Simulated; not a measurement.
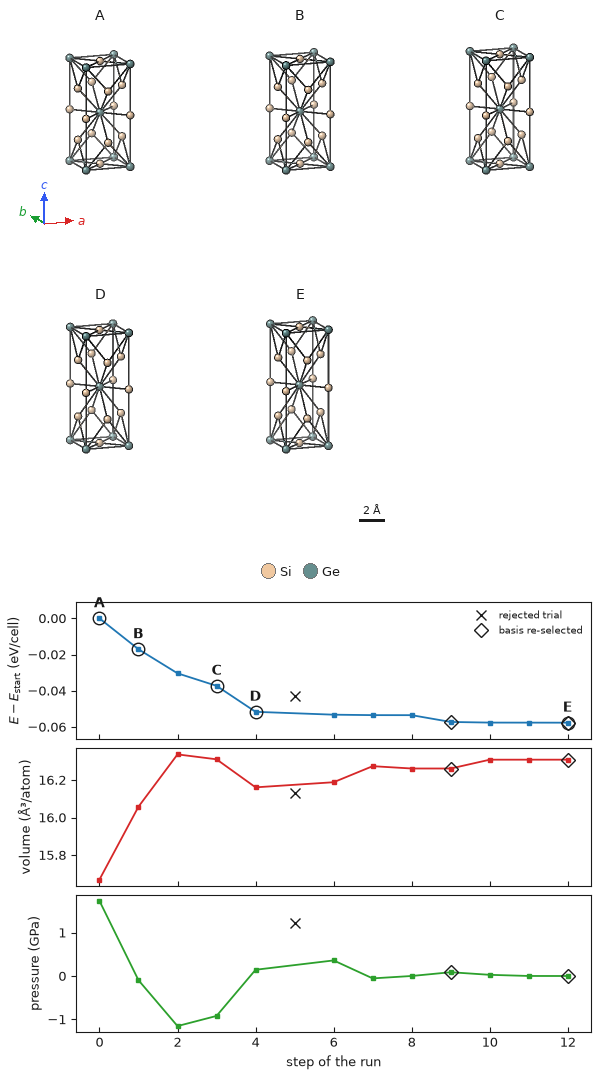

Frames of a relaxation of a crystal of Si3Ge (built on the TiAl3 (D0_22)_139 type), marked on the history of the run. Style: ball-and-stick. Shown: the conventional cell (2 times the calculation's cell), slightly off an axis. Lengths and directions refer to the drawn axes.

Case: TiAl3 (D0_22) type (I4/mmm, No. 139).

Theory: DFT PBE, scalar-relativistic, plane waves, PAW. (plane-wave cutoff 420 eV; k-point mesh 18 × 18 × 18; occupations gaussian; smearing width 0.1 eV; no spin polarisation; cell and atoms relaxed; force threshold 0.01 eV/Å; at most 80 steps)

Q: What happens along the run?

A: Over 9 accepted moves (12 points after the start) the energy falls by 57.7 meV per cell of the calculation. All forces vanish by symmetry, so only the cell relaxes. The pressure goes from 1.73 to 0.00 GPa. The line search rejected the trial step at point 5 of the run, counted from 0. At 2 points the geometry stayed and the basis and grid were re-selected for the new cell (energy shift of 3.8 meV per cell of the calculation at most each time). No atom moves by more than 0.005 Å relative to the cell. The drawn cell changes as follows: a = b 3.829 → 3.673 Å (−4.1 %), c 8.552 → 9.670 Å (+13.1 %); the volume changes by +4.1 %. Near-neighbour distances that change, for instance: Ge–Si 2.870 → 3.036 Å, Ge–Si 2.707 → 2.597 Å. The space group stays I4/mmm (No. 139). Cost: 6.9 min on 1 thread of Intel(R) Xeon(R) Platinum 8375C CPU @ 2.90GHz (Ice Lake), with other jobs on the host, peak memory 0.81 GiB. Energy changes below include the shifts from bases selected anew. From step 0 to 1: volume +2.5 %, energy −17.1 meV per cell of the calculation. From step 1 to 3: volume +1.6 %, energy −20.2 meV per cell of the calculation. From step 3 to 4: volume −0.9 %, energy −14.4 meV per cell of the calculation. From step 4 to 12: volume +0.9 %, energy −6.0 meV per cell of the calculation.

```
step  E − E(0), meV/atom  pressure, GPa  volume, Å³/atom                      note
   0                0.00           1.73           15.669                          
   1               -4.27          -0.10           16.058                          
   2               -7.59          -1.15           16.336                          
   3               -9.32          -0.92           16.310                          
   4              -12.91           0.14           16.161                          
   5              -10.73           1.23           16.132                  rejected
   6              -13.31           0.36           16.188                          
   7              -13.37          -0.05           16.274                          
   8              -13.37           0.00           16.261                          
   9              -14.31           0.09           16.261  same geometry, new basis
  10              -14.40           0.03           16.308                          
  11              -14.41           0.00           16.308                          
  12              -14.41           0.00           16.308  same geometry, new basis
```
